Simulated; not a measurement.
# Simulated STM of Pt(100)-(2x1)-Au surface alloy, part 3 of 3

Wanted: filled- and empty-state images of Pt(100)-(2x1)-Au surface alloy.

Plane-wave DFT, PBE-D3(BJ), built-in PAW (the session's first sound run).

So far, work function, upper face (eV): step 2 (relaxation) 5.45; step 3 (band densities for the images) 5.48.

## (4) Another functional: hamiltonian.xc = "r2scan"

This step: plane-wave DFT, r2SCAN, built-in PAW; Tersoff-Hamann images, but for the change named below.

The geometry is kept and the functional is r2SCAN; other changes against the main runs: but for the change named below files, cutoff 420 → 500 and no dispersion term, which doesn't act on the electrons.

File input.yaml:

```yaml
crystal:
  lattice:
    - [5.5437171645, 0.0, 0.0]
    - [0.0, 2.7718585823, 0.0]
    - [0.0, 0.0, 23.18]
  atoms:
    - { symbol: Pt, position: [0.25, 0.5, 0.3666954271] }
    - { symbol: Pt, position: [0.75, 0.5, 0.3666954271] }
    - { symbol: Pt, position: [0.0, 0.0, 0.4512510785] }
    - { symbol: Pt, position: [0.5, 0.0, 0.4512510785] }
    - { symbol: Pt, position: [0.2535300533, 0.5, 0.5364123802] }
    - { symbol: Pt, position: [0.7464699467, 0.5, 0.5364123802] }
    - { symbol: Pt, position: [0.0, 0.0, 0.6189528233] }
    - { symbol: Au, position: [0.5, 0.0, 0.6300390172] }
kpoints:
  mp_grid: { grid: [12, 22, 1] }
hamiltonian:
  xc: r2scan
scf:
  occupations: { method: fermi_dirac, width: 0.05 }
  convergence: { dr2_threshold: 1.0e-09 }
  n_extra_bands: 18
efield:
  axis: 3
  dipole_correction: true
  ramp_position: 0.97
  ramp_width: 0.06
output:
  band_densities: [{ e_range: [-0.7, 0] }, { e_range: [0, 0.7] }]
  write_potential: true
  write_density: true
  volumetric_format: npy
```

Run with:

```bash
$ dft run input.yaml --threads 4 --pin off --max-ram 6144MiB --backend cpu --events-out ev --progress --plain --runs-dir out
```

Numbers of over 12 decimals in the logs are rounded to 6 here.

What it wrote:

```text
[...]
Crystal: 8 atoms, lattice volume = 356.193 Å³
Basis set: ecut = 500 eV, 8987 PW (Γ), exchange–correlation on 180×96×720 points (64 copies of the dense FFT grid, shifted against one another)
Bands: 91, of which v1, the nominal top of the filled ones, is band 73 counted from 1 (72 counted from 0)
Symmetry: 4 space group operations
[...]
k-points: 84 of 264
[...]
SCF iter   1: F=—  HF=-100917.458445 eV  |F-HF|=—  |Δ(HF+E_count)|=         —  Δρ=1.13e-2  dr2=8.80e-1  dr2_τ=9.88e-2  ethr=1.77e-3  p=0.016 e·Å  D=8.16e-3 V/Å  ΔV_dip=-0.19 eV  dr2_dipole=1.15e-3  V_vac-E_F(+/−)=5.45/5.64 eV  ⟨swp⟩=8.0  Hψ=33441  notcnv=0  defer=325
[...]
SCF iter  19: F=-100917.471689 eV  HF=-100917.471689 eV  |F-HF|=1.16e-10  |Δ(HF+E_count)|=  1.75e-10  Δρ=1.26e-7  dr2=3.06e-10  dr2_τ=7.56e-12  ethr=1.00e-12  p=0.017 e·Å  D=8.78e-3 V/Å  ΔV_dip=-0.20 eV  dr2_dipole=6.99e-14  V_vac-E_F(+/−)=5.53/5.73 eV  ⟨swp⟩=6.0  Hψ=14196  notcnv=0
SCF 1 converged in 19 iterations: F = -100917.471689 eV  dr2 = 3.06e-10
[...]
SCF converged after 19 iterations
an eigenvalue changed by more than its tolerance at an iteration that met the thresholds in force, so the SCF went on 2 times, its first undamped step at iteration 16: the last check found none over its tolerance
Free energy (F): -100917.471689 eV
[...]
Internal energy: -100917.349575 eV  (E = F + TS)
E sigma→0 (E₀):  -100917.410632 eV
Entropy (-TS):   -0.122115 eV (-15.264 meV/atom)
Fermi energy:    4.069366 eV
Dipole field:    D = 0.008777 V/Å  (p = 0.017278 e·Å, saw-weighted, corrected)
Work function:   Φ+ = 5.5301 eV   Φ− = 5.7336 eV
[...]
--- Band table (eV; the first three rows and the last of 84) ---
  k-point 0: bands = [... 69 lower, 3.7119, 3.8247, 4.0477, 4.1459, 4.2366, 4.2770, 4.3486, 5.0892, ... 14 higher]
  k-point 1: bands = [... 69 lower, 3.6711, 3.6722, 3.9494, 4.0887, 4.1190, 4.2736, 4.5030, 5.3444, ... 14 higher]
  k-point 2: bands = [... 69 lower, 3.5665, 3.6137, 3.7870, 3.8943, 4.0008, 4.3231, 4.9234, 5.8472, ... 14 higher]
  k-point 83: bands = [... 69 lower, 4.0863, 4.2131, 4.2678, 6.5072, 6.9326, 6.9328, 6.9395, 7.8590, ... 14 higher]
--- Band densities, each state counted as filled ---
  window                                       electrons  max residual (eV)  cut levels
  e_range: [-0.7, 0]                            8.181818             4.8e-6           0
  e_range: [0, 0.7]                             5.015152             3.8e-4           0
```

It took 6 min on 4 threads of Arm Neoverse V1, shared host; peak memory 4.1 GiB.

This step gave:

```yaml
energy_at_zero_smearing: -100917.4106 eV
work_function_upper_face: 5.530 eV
work_function_lower_face: 5.734 eV
dipole_along_the_normal: 0.01728 e·Å
decay_constant_at_minus_0p7_v: 1.315 Å⁻¹
decay_constant_at_plus_0p7_v: 1.229 Å⁻¹
step_between_the_vacuum_levels: -0.2035 eV
```

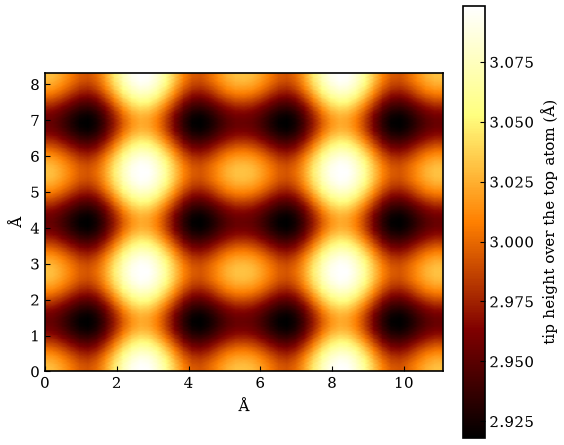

Tip height over the top atom over a1 and a2. Constant current at the density 1.191e-04 e/Å^3, sample bias -0.7 V. The cell is repeated, with its origin at the lower left corner.

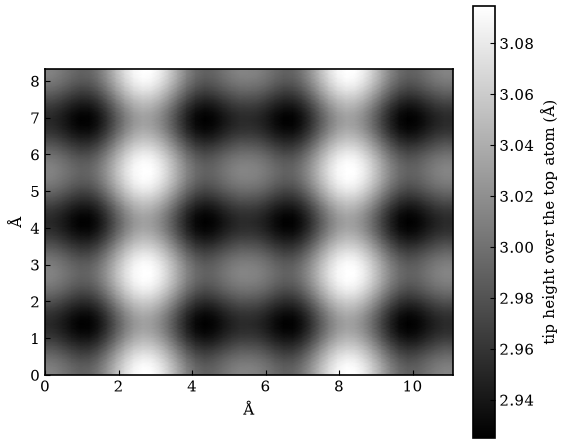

Tip height over the top atom over a1 and a2. Constant current at the density 1.275e-04 e/Å^3, sample bias +0.7 V. The cell is repeated, with its origin at the lower left corner.

The work function comes to 5.53 eV, +0.05 eV from the first level.

## (5) Another functional: hamiltonian.xc = "lda"

This step: plane-wave DFT, LDA, built-in PAW; Tersoff-Hamann images, but for the change named below.

The geometry is kept and the functional is LDA; other changes against the main runs: but for the change named below files and no dispersion term, which doesn't act on the electrons.

input.yaml, as its differences from that of step 4:

```diff
@@ -17,3 +17,3 @@
 hamiltonian:
-  xc: r2scan
+  xc: lda
 scf:
```

What it wrote:

```text
[...]
Crystal: 8 atoms, lattice volume = 356.193 Å³
Basis set: ecut = 420 eV, 6983 PW (Γ)
Bands: 91, of which v1, the nominal top of the filled ones, is band 73 counted from 1 (72 counted from 0)
Symmetry: 4 space group operations
[...]
k-points: 84 of 264
[...]
SCF iter   1: F=—  HF=-98575.532333 eV  |F-HF|=—  |Δ(HF+E_count)|=         —  Δρ=9.44e-3  dr2=1.39e0  ethr=1.77e-3  p=0.016 e·Å  D=8.16e-3 V/Å  ΔV_dip=-0.19 eV  dr2_dipole=2.22e-2  V_vac-E_F(+/−)=5.34/5.53 eV  ⟨swp⟩=8.1  Hψ=33823  notcnv=0  defer=324
[...]
SCF iter  15: F=-98575.443705 eV  HF=-98575.443705 eV  |F-HF|=4.07e-10  |Δ(HF+E_count)|=  5.82e-10  Δρ=1.49e-7  dr2=2.83e-10  ethr=1.00e-12  p=0.014 e·Å  D=7.16e-3 V/Å  ΔV_dip=-0.17 eV  dr2_dipole=1.86e-11  V_vac-E_F(+/−)=5.88/6.04 eV  ⟨swp⟩=15.2  Hψ=28469  notcnv=0
SCF 1 converged in 15 iterations: F = -98575.443705 eV  dr2 = 2.83e-10
[...]
SCF converged after 15 iterations
Free energy (F): -98575.443705 eV
[...]
Internal energy: -98575.310534 eV  (E = F + TS)
E sigma→0 (E₀):  -98575.377120 eV
Entropy (-TS):   -0.133172 eV (-16.646 meV/atom)
Fermi energy:    3.822407 eV
Dipole field:    D = 0.007166 V/Å  (p = 0.014107 e·Å, saw-weighted, corrected)
Work function:   Φ+ = 5.8777 eV   Φ− = 6.0438 eV
[...]
--- Band table (eV; the first three rows and the last of 84) ---
  k-point 0: bands = [... 69 lower, 3.5443, 3.6049, 3.8486, 3.9020, 3.9581, 3.9801, 4.0854, 4.6704, ... 14 higher]
  k-point 1: bands = [... 69 lower, 3.4540, 3.4919, 3.7361, 3.8447, 3.9106, 4.0239, 4.1387, 4.9310, ... 14 higher]
  k-point 2: bands = [... 69 lower, 3.3596, 3.3902, 3.5336, 3.6769, 3.8199, 4.0763, 4.5510, 5.4313, ... 14 higher]
  k-point 83: bands = [... 69 lower, 3.8433, 3.9553, 4.0172, 6.0874, 6.4642, 6.4787, 6.4880, 7.3625, ... 14 higher]
--- Band densities, each state counted as filled ---
  window                                       electrons  max residual (eV)  cut levels
  e_range: [-0.7, 0]                            9.068182             3.7e-6           0
  e_range: [0, 0.7]                             5.303030             3.1e-4           0
```

Run time: 2.1 min. Hardware: 4 threads; peak memory 2.8 GiB.

This step gave:

```
energy at zero smearing        : -98575.3771 eV
work function, upper face      : 5.878 eV
work function, lower face      : 6.044 eV
dipole along the normal        : 0.01411 e·Å
decay constant at -0.7 V       : 1.339 Å⁻¹
decay constant at +0.7 V       : 1.253 Å⁻¹
step between the vacuum levels : -0.1661 eV
```

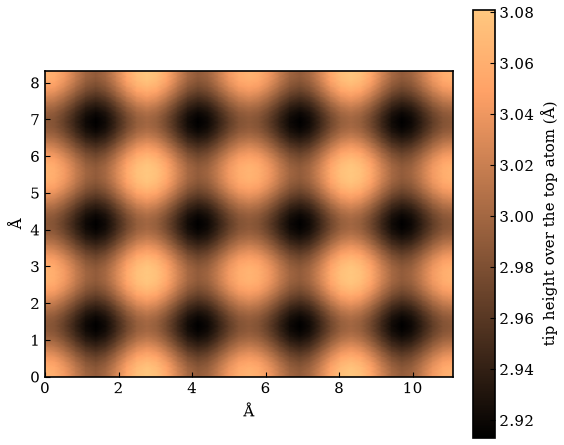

Tip height over the top atom over a1 and a2. Constant current at the density 1.334e-04 e/Å^3, sample bias -0.7 V. The cell is repeated, with its origin at the lower left corner.

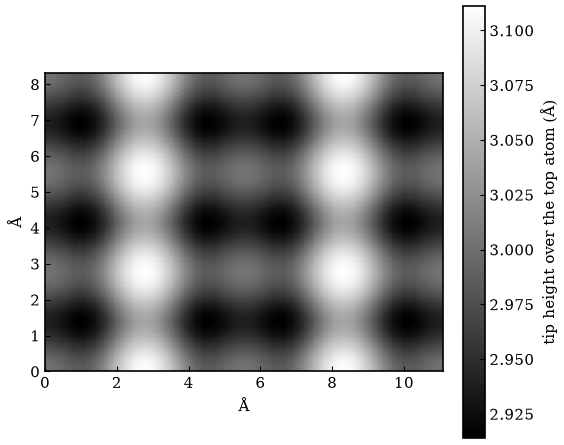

Tip height over the top atom over a1 and a2. Constant current at the density 1.358e-04 e/Å^3, sample bias +0.7 V. The cell is repeated, with its origin at the lower left corner.

The work function comes to 5.88 eV, +0.40 eV from the first level.

## (6) A changed input

This step: plane-wave DFT, PBE-D3(BJ), built-in PAW; Tersoff-Hamann images.

A run with a changed input: it repeats the earlier run that gave the images with kpoints.mp_grid.grid from [12, 22, 1] to [3, 6, 1]; its output block differs too.

input.yaml, as its differences from that of step 5:

```diff
@@ -15,5 +15,6 @@
 kpoints:
-  mp_grid: { grid: [12, 22, 1] }
+  mp_grid: { grid: [3, 6, 1] }
 hamiltonian:
-  xc: lda
+  xc: pbe
+  dispersion: d3bj
 scf:
```

What it wrote:

```text
[...]
Crystal: 8 atoms, lattice volume = 356.193 Å³
Basis set: ecut = 420 eV, 6983 PW (Γ)
Bands: 91, of which v1, the nominal top of the filled ones, is band 73 counted from 1 (72 counted from 0)
Symmetry: 4 space group operations
[...]
k-points: 8 of 18
[...]
SCF iter   1: F=—  HF=-100811.842733 eV  |F-HF|=—  |Δ(HF+E_count)|=         —  Δρ=9.58e-3  dr2=1.36e0  ethr=1.77e-3  p=0.016 e·Å  D=8.16e-3 V/Å  ΔV_dip=-0.19 eV  dr2_dipole=1.05e-3  V_vac-E_F(+/−)=5.03/5.22 eV  ⟨swp⟩=7.8  Hψ=3058  notcnv=0  defer=41
[...]
SCF iter  16: F=-100811.781340 eV  HF=-100811.781340 eV  |F-HF|=4.37e-11  |Δ(HF+E_count)|=  1.46e-11  Δρ=1.50e-7  dr2=2.29e-10  ethr=1.00e-12  p=0.014 e·Å  D=7.22e-3 V/Å  ΔV_dip=-0.17 eV  dr2_dipole=1.25e-12  V_vac-E_F(+/−)=5.41/5.58 eV  ⟨swp⟩=2.8  Hψ=1420  notcnv=0
SCF 1 converged in 16 iterations: F = -100811.781340 eV  dr2 = 2.29e-10
[...]
SCF converged after 16 iterations
Free energy (F): -100811.781340 eV
[...]
Internal energy: -100811.647046 eV  (E = F + TS)
E sigma→0 (E₀):  -100811.714193 eV
Entropy (-TS):   -0.134294 eV (-16.787 meV/atom)
Fermi energy:    4.248416 eV
Dipole field:    D = 0.007224 V/Å  (p = 0.014221 e·Å, saw-weighted, corrected)
Work function:   Φ+ = 5.4139 eV   Φ− = 5.5813 eV
[...]
--- Band table (eV; the first three rows and the last of 8) ---
  k-point 0: bands = [... 69 lower, 3.9657, 4.0348, 4.2750, 4.3346, 4.3793, 4.4016, 4.5061, 5.1112, ... 14 higher]
  k-point 1: bands = [... 69 lower, 3.6919, 3.7378, 4.0641, 4.1304, 4.2924, 4.5231, 5.7799, 6.4071, ... 14 higher]
  k-point 2: bands = [... 69 lower, 3.9493, 4.2150, 4.2475, 4.2834, 4.5579, 4.8568, 7.1135, 7.2788, ... 14 higher]
  k-point 7: bands = [... 69 lower, 4.2768, 4.3444, 4.5537, 6.3649, 6.5734, 6.9296, 6.9523, 7.2041, ... 14 higher]
--- Band densities, each state counted as filled ---
  window                                       electrons  max residual (eV)  cut levels
  e_range: [-0.7, 0]                            9.666667             5.5e-6           0
  e_range: [0, 0.7]                             5.555556             2.5e-4           0
```

Elapsed: 13 s, on 4 threads; peak memory 0.98 GiB.

| quantity | this run | earlier run | difference |
| --- | --- | --- | --- |
| work function, upper face (eV) | 5.414 | 5.475 | -0.061 |
| work function, lower face (eV) | 5.581 | 5.658 | -0.077 |
| dipole along the normal (e·Å) | 0.01422 | 0.01557 | -0.0014 |
| decay constant at -0.7 V (Å⁻¹) | 1.293 | 1.288 | 0.0049 |
| corrugation at -0.7 V, setpoint from 3 Å (Å) | 0.1962 | 0.1772 | 0.019 |
| decay constant at +0.7 V (Å⁻¹) | 1.212 | 1.196 | 0.016 |
| corrugation at +0.7 V, setpoint from 3 Å (Å) | 0.2046 | 0.2066 | -0.0021 |

What moves beyond 0.01 in its unit (for the dipole 0.5 % and 5e-5 e·Å, for corrugations under 0.1 Å a tenth of their size): dipole along the normal (-0.00135 e·Å), work function, lower face (-0.0771 eV), work function, upper face (-0.0612 eV), corrugation at -0.7 V, setpoint from 3 Å (+0.019 Å) and decay constant at +0.7 V (+0.0164 Å⁻¹).

The change shows in the results, which are not taken further.

## (7) Varying the input

Another changed input: it repeats the earlier run that gave the images with scf.occupations.method from fermi_dirac to methfessel_paxton and scf.occupations.width from 0.05 to 0.001; its output block differs too.

input.yaml, as its differences from that of step 6:

```diff
@@ -15,3 +15,3 @@
 kpoints:
-  mp_grid: { grid: [3, 6, 1] }
+  mp_grid: { grid: [12, 22, 1] }
 hamiltonian:
@@ -20,3 +20,3 @@
 scf:
-  occupations: { method: fermi_dirac, width: 0.05 }
+  occupations: { method: methfessel_paxton, width: 0.001 }
   convergence: { dr2_threshold: 1.0e-09 }
```

What it wrote:

```text
[...]
Crystal: 8 atoms, lattice volume = 356.193 Å³
Basis set: ecut = 420 eV, 6983 PW (Γ)
Bands: 91, of which v1, the nominal top of the filled ones, is band 73 counted from 1 (72 counted from 0)
Symmetry: 4 space group operations
[...]
k-points: 84 of 264
[...]
SCF iter   1: F=—  HF=-100811.603815 eV  |F-HF|=—  |Δ(HF+E_count)|=         —  Δρ=8.97e-3  dr2=1.30e0  ethr=1.77e-3  p=0.016 e·Å  D=8.16e-3 V/Å  ΔV_dip=-0.19 eV  dr2_dipole=1.54e-2  V_vac-E_F(+/−)=5.03/5.21 eV  ⟨swp⟩=8.5  Hψ=32988  notcnv=0  defer=340
[...]
SCF iter  26: F=-100811.538767 eV  HF=-100811.538767 eV  |F-HF|=3.06e-10  |Δ(HF+E_count)|=  1.75e-10  S|Δr|=    0.00e0  Δρ=2.85e-7  dr2=9.44e-10  ethr=1.00e-12  p=0.016 e·Å  D=7.95e-3 V/Å  ΔV_dip=-0.18 eV  dr2_dipole=1.01e-10  V_vac-E_F(+/−)=5.48/5.67 eV  ⟨swp⟩=14.0  Hψ=24058  notcnv=0
SCF 1 converged in 26 iterations: F = -100811.538767 eV  dr2 = 9.44e-10
[...]
SCF converged after 26 iterations
Stability not checked: this state was not tested for a lower state beside it, because cold or Methfessel-Paxton smearing, or corrected tetrahedra, fill the levels in a way that the test cannot read (fill_not_monotonic; see scf.lower_state_search)
Free energy (F): -100811.538767 eV
[...]
Internal energy: -100811.538753 eV  (E = F + TS)
E sigma→0 (E₀):  -100811.538763 eV
Entropy (-TS):   -0.000014 eV (-0.002 meV/atom)
Fermi energy:    4.202733 eV
Dipole field:    D = 0.007961 V/Å  (p = 0.015671 e·Å, saw-weighted, corrected)
Work function:   Φ+ = 5.4811 eV   Φ− = 5.6657 eV
[...]
--- Band table (eV; the first three rows and the last of 84) ---
  k-point 0: bands = [... 69 lower, 3.9092, 3.9749, 4.2172, 4.3156, 4.3254, 4.3575, 4.4666, 5.0673, ... 14 higher]
  k-point 1: bands = [... 69 lower, 3.8277, 3.8587, 4.1087, 4.2294, 4.2757, 4.4001, 4.5462, 5.3262, ... 14 higher]
  k-point 2: bands = [... 69 lower, 3.7258, 3.7731, 3.9137, 4.0510, 4.1855, 4.4522, 4.9557, 5.8269, ... 14 higher]
  k-point 83: bands = [... 69 lower, 4.2223, 4.3309, 4.3995, 6.5009, 6.8798, 6.8868, 6.8964, 7.7820, ... 14 higher]
--- Band densities, each state counted as filled ---
  window                                       electrons  max residual (eV)  cut levels
  e_range: [-0.7, 0]                            9.007576             7.8e-6           0
  e_range: [0, 0.7]                             5.242424             3.1e-4           0
```

Elapsed: 2.6 min, on 4 threads; peak memory 2.8 GiB; 10 min of CPU time.

Numbers from this step:

| Item | Value |
| --- | --- |
| work function, upper face | 5.481 eV |
| work function, lower face | 5.666 eV |
| dipole along the normal | 0.01567 e·Å |
| decay constant at -0.7 V | 1.288 Å⁻¹ |
| decay constant at +0.7 V | 1.196 Å⁻¹ |
| step between the vacuum levels | -0.1845 eV |

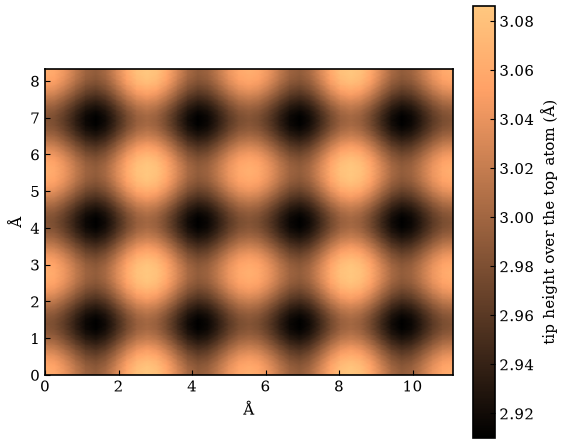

Tip height over the top atom over a1 and a2. Constant current at the density 1.468e-04 e/Å^3, sample bias -0.7 V. The cell is repeated, with its origin at the lower left corner.

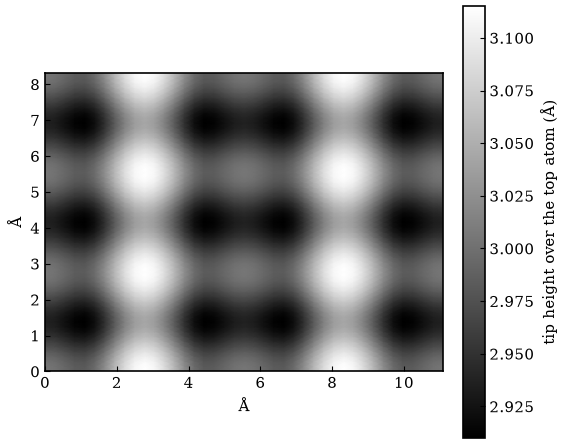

Tip height over the top atom over a1 and a2. Constant current at the density 1.528e-04 e/Å^3, sample bias +0.7 V. The cell is repeated, with its origin at the lower left corner.

| quantity | this run | earlier run | difference |
| --- | --- | --- | --- |
| work function, upper face (eV) | 5.481 | 5.475 | 0.0060 |
| work function, lower face (eV) | 5.666 | 5.658 | 0.0072 |
| dipole along the normal (e·Å) | 0.01567 | 0.01557 | 1.0e-4 |
| decay constant at -0.7 V (Å⁻¹) | 1.288 | 1.288 | 3.2e-4 |
| corrugation at -0.7 V, setpoint from 3 Å (Å) | 0.1777 | 0.1772 | 5.3e-4 |
| decay constant at +0.7 V (Å⁻¹) | 1.196 | 1.196 | 7.2e-4 |
| corrugation at +0.7 V, setpoint from 3 Å (Å) | 0.2062 | 0.2066 | -4.8e-4 |

What moves beyond 0.01 in its unit (for the dipole 0.5 % and 5e-5 e·Å, for corrugations under 0.1 Å a tenth of their size): dipole along the normal (+0.0001 e·Å).

## (8) Summary of results

| Quantity | Value |
| --- | --- |
| work function | 5.48 eV |
| filled states, sample bias -0.2 V, setpoint the mean density at 3 Å | corrugation 0.21 Å, highest over Au |
| filled states, sample bias -0.2 V, setpoint the mean density at 4.5 Å | corrugation 0.098 Å, highest over Au |
| filled states, sample bias -0.7 V, setpoint the mean density at 3 Å | corrugation 0.18 Å, highest over Au |
| filled states, sample bias -0.7 V, setpoint the mean density at 4.5 Å | corrugation 0.059 Å, highest over Au |
| filled states, sample bias -1.5 V, setpoint the mean density at 3 Å | corrugation 0.17 Å, highest over Au |
| filled states, sample bias -1.5 V, setpoint the mean density at 4.5 Å | corrugation 0.061 Å, highest over Au |
| empty states, sample bias +0.2 V, setpoint the mean density at 3 Å | corrugation 0.17 Å, highest over Au |
| empty states, sample bias +0.2 V, setpoint the mean density at 4.5 Å | corrugation 0.057 Å, highest over Au |
| empty states, sample bias +0.7 V, setpoint the mean density at 3 Å | corrugation 0.21 Å, highest over Au |
| empty states, sample bias +0.7 V, setpoint the mean density at 4.5 Å | corrugation 0.083 Å, highest over Au |
| empty states, sample bias +1.5 V, setpoint the mean density at 3 Å | corrugation 0.26 Å, highest over Au |
| empty states, sample bias +1.5 V, setpoint the mean density at 4.5 Å | corrugation 0.14 Å, highest over Au |

The bright spots lie over Au in the filled states and over Au in the empty states, with corrugations from 0.057 to 0.26 Å. Between 3 and 5 Å the density falls as exp(−2κz) with κ from 1.15 to 1.33 Å⁻¹, so the current drops by a factor of 9.9 to 14 per ångström. The Tersoff-Hamann model takes an s-wave tip and leaves out forces between tip and sample. The in-plane cell was held at the value typed in, not relaxed. Spin-orbit coupling is left out, which matters for the bands of elements this heavy.

[Logs are printed without paths, hosts, clocks, repeated set-up lines and the standing remarks that a program may print on its own settings, such as how far it seeks lower states.]

[Hosts, paths, dates, database ids (printed as entryN), source tags and the programs' standing remarks are cut or masked in the printed files.]
